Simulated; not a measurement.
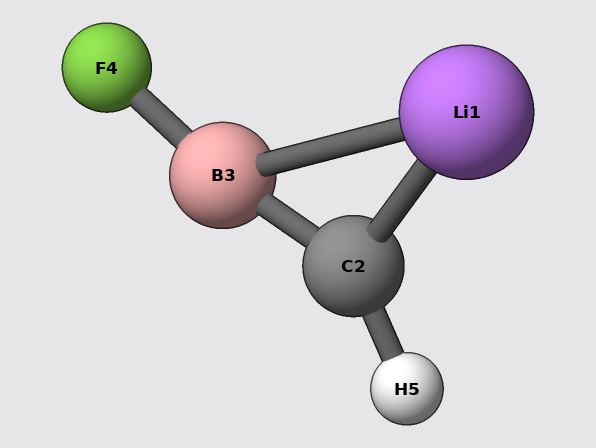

The questions are on Mulliken charges. Computed geometry: PBE-D4/def2-SVP optimisation. No frequency run is at hand to confirm it as a minimum. Properties computed with RKS PBE-D4/def2-SVP.

Q: Which atom carries the highest charge (most positive or least negative)?

A: Li1 (0.54 e).

Q: And the lowest?

A: C2 (−0.45 e).

Give the Mulliken charges atom by atom.

```
atom  value (e)
 Li1       0.54
  C2      −0.45
  B3      −0.09
  F4      −0.06
  H5       0.05
```

Mulliken values depend strongly on the basis set and can even reverse the polarity of a bond.

Time and hardware: the run behind this (5 atoms in its input) took 38 s (wall time) on 2 threads of Arm Neoverse V1. The host was shared, and the program was a development build.
